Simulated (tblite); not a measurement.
CH2F2SSi: frequency calculation

CH2F2SSi, computed with GFN2-xTB, R-SCC (tblite 0.8.0).

The geometry was optimised with GFN2-xTB.

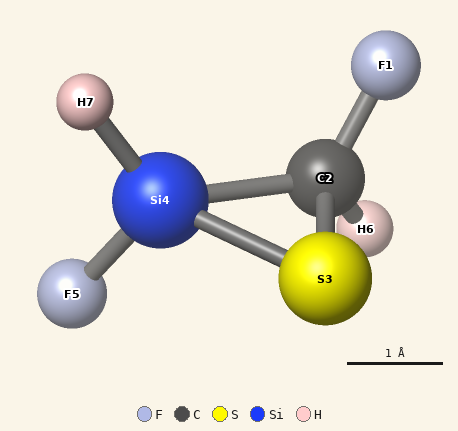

Fig. 1: The structure (ball-and-stick view, seen at a tilt; atoms are numbered from 1 in the order of the input).

## Key numbers

```tsv
quantity	value
outcome	converged
total energy	−17.633479 hartree
basis functions	32
largest force	0.001 eV/Å
HOMO	−10.88 eV
LUMO	−6.92 eV
zero-point energy	0.030665 hartree
dipole moment	2.80 D
wavenumbers, lowest and highest	139 and 3000 cm⁻¹
hardware	1 thread of Intel Xeon @ 2.50GHz (Skylake/Cascade Lake), 189 GiB of memory available, shared host
wall time	0.82 s
peak memory	0.067 GiB
```

## Input (xtb_job.py)
```python
"""GFN2-xTB harmonic vibrations"""
import json
import numpy as np
from tblite.interface import Calculator
from tblite.interface import symbols_to_numbers
from ase.data import atomic_masses

symbols = list(map(str, np.loadtxt("geom.xyz", skiprows=2, usecols=0, dtype=str, ndmin=1)))
numbers = np.array(symbols_to_numbers(symbols))
positions = np.loadtxt("geom.xyz", skiprows=2, usecols=(1, 2, 3), ndmin=2) / 0.52917721

calculator = Calculator("GFN2-xTB", numbers, positions, charge=0, uhf=0)
calculator.set("verbosity", 0)
calculator.set("accuracy", 0.01)
res = calculator.singlepoint()
h = 0.005  # bohr
n = positions.size
H, D = np.zeros((n, n)), np.zeros((n, 3))
for a in range(n):
    g, d = [], []
    for sign in (1, -1):
        x = positions.ravel().copy()
        x[a] += sign * h
        calculator.update(x.reshape(-1, 3))
        y = calculator.singlepoint()
        g.append(y.get('gradient').ravel())
        d.append(y.get('dipole'))
    H[a], D[a] = (g[0] - g[1]) / (2 * h), (d[0] - d[1]) / (2 * h)
mass = np.repeat(atomic_masses[numbers], 3)
H = (H + H.T) / 2 / np.sqrt(np.outer(mass, mass))
# project out translations and rotations
com = positions - atomic_masses[numbers] @ positions / atomic_masses[numbers].sum()
T = [np.tile(v, len(numbers)) for v in np.eye(3)] + [np.cross(com, v).ravel() for v in np.eye(3)]
U, sv, _ = np.linalg.svd((np.array(T) * np.sqrt(mass)).T)
Q = U[:, (sv > 1e-3 * sv.max()).sum():]
w, V = np.linalg.eigh(Q.T @ H @ Q)
freq = np.sign(w) * np.sqrt(np.abs(w)) * 5140.487
inten = (((Q @ V).T / np.sqrt(mass)) @ D) ** 2
inten = inten.sum(axis=1) * 974.88
print(f"E = {res.get('energy'):.8f} Eh, max gradient {np.abs(res.get('gradient')).max():.2e} Eh/bohr")
print("mode   frequency/cm^-1   IR/(km/mol)")
for i, (v, s) in enumerate(zip(freq, inten), 1):
    print(f"{i:4d} {v:14.2f} {s:14.3f}")
zpe = freq[freq > 0].sum() / 2 / 219474.63
print(f"imaginary modes: {(freq < -10).sum()}, zero-point energy {zpe:.6f} Eh = {zpe * 2625.4996:.4f} kJ/mol")
out = {k: np.asarray(res.get(k)).tolist() for k in ("energy", "gradient", "charges", "dipole", "orbital-energies", "orbital-occupations")}
out.update(symbols=symbols, positions=(positions * 0.529177210903).tolist(), frequencies=freq.tolist(), intensities=inten.tolist(), zpe=zpe)
json.dump(out, open("results.json", "w"))
```

## File geom.xyz
```
7

F     -0.444556    -1.523632     1.228795
C     -0.294603    -0.228005     0.851383
S      1.491913     0.348035     0.766467
Si     0.206727     0.197282    -0.905807
F     -0.428114     1.556229    -1.474434
H     -0.896981     0.399760     1.500571
H      0.365624    -0.749648    -1.966966
```

Launched with:
```bash
python xtb_job.py
```

## Log
```
E = -17.63347896 Eh, max gradient 2.45e-05 Eh/bohr
mode   frequency/cm^-1   IR/(km/mol)
   1         138.76         16.284
   2         167.85         33.625
   3         261.89          6.823
   4         326.71          1.786
   5         470.90        110.308
   6         500.47         13.854
   7         573.22         48.713
   8         610.08         68.657
   9         744.46         42.361
  10         860.07        233.639
  11         932.87        100.491
  12        1095.87         67.741
  13        1238.32         30.649
  14        2538.42        152.245
  15        3000.41          7.871
imaginary modes: 0, zero-point energy 0.030665 Eh = 80.5105 kJ/mol
```

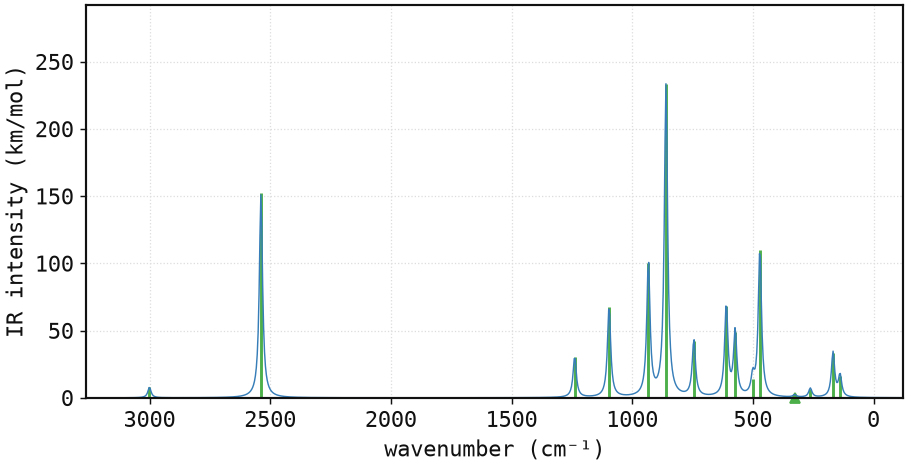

Fig. 2: Harmonic infrared spectrum, unscaled: sticks (degenerate modes added up, dark ones marked on the axis) with a Lorentzian envelope of 16 cm⁻¹ full width, scaled to the tallest stick. 15 modes from 139 to 3000 cm⁻¹, none imaginary. The strongest line is at 860 cm⁻¹ (234 km/mol). All modes, in cm⁻¹ (km/mol): 139 (16.3), 168 (34), 262 (6.8), 327 (1.8), 471 (110), 500 (13.9), 573 (49), 610 (69), 744 (42), 860 (234), 933 (100), 1096 (68), 1238 (31), 2538 (152), 3000 (7.9).

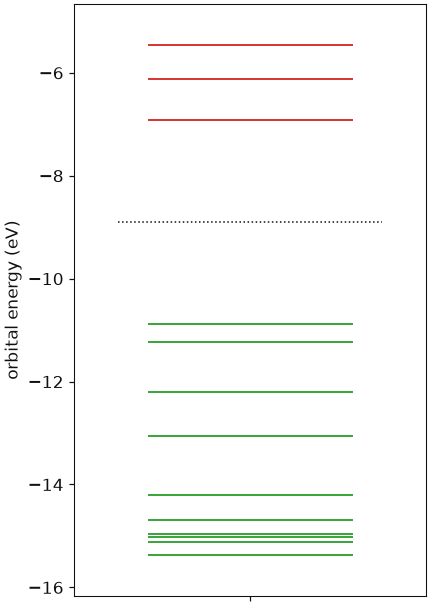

Fig. 3: Orbital energies near the frontier; the dotted line parts filled from empty levels, and levels within 0.02 eV of each other stand side by side. Highest filled −10.88 eV, lowest empty −6.92 eV, 3.96 eV apart.
